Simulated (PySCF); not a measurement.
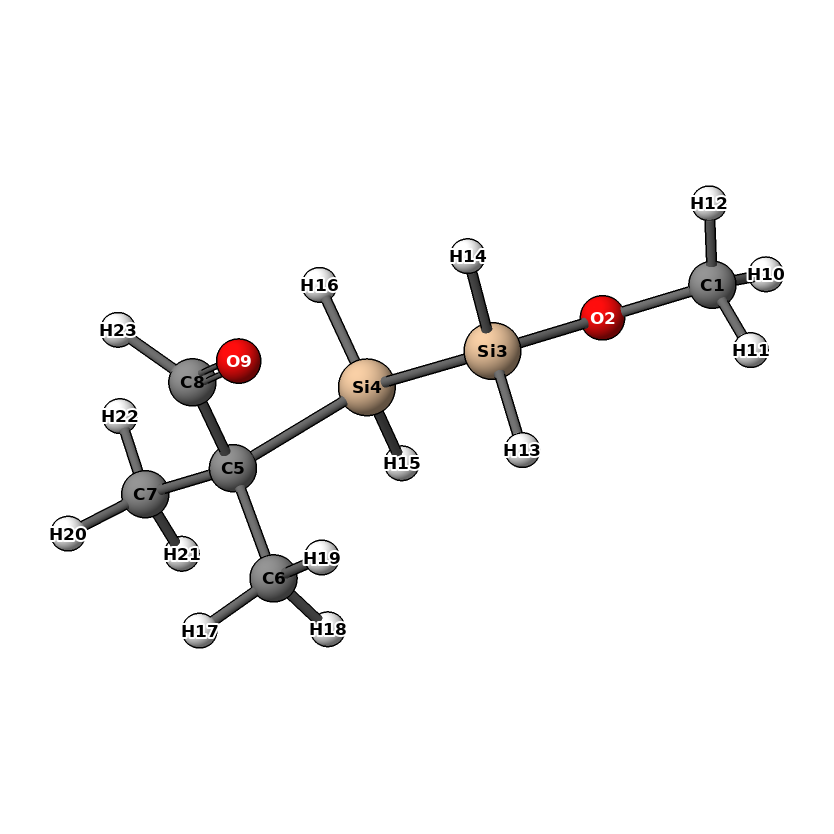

The questions are on isotropic NMR shieldings of the C atoms. Computed geometry: GFN2-xTB optimisation. No frequency run is at hand to confirm it as a minimum. Properties computed with GIAO PBE0/pcSseg-1 NMR shielding, non-relativistic, gas phase (PySCF 2.14.0).

Which C atom is the most shielded (lowest chemical shift)?

Answer. C6 (164.2 ppm).

Which C atom is the least shielded (highest chemical shift)?

Answer. C8 (−29.7 ppm).

How wide is the range of C shifts?

Answer. 193.9 ppm.

List the isotropic NMR shieldings of the C atoms.

```csv
atom,σ (ppm)
C1,130.8
C5,143.0
C6,164.2
C7,163.9
C8,−29.7
```

The geometry is semi-empirical. Around Si such bond lengths and angles can be off by a tenth of an ångström or more and by several degrees, and values that hang on the shape move with them.

Cost: the PBE0/pcSseg-1 NMR shielding run behind this (23 atoms in its input) took 2.4 min of wall time on one thread of Intel Xeon at 2.7 GHz, with a peak memory of 1 GiB. The host was shared, so the time is rough.
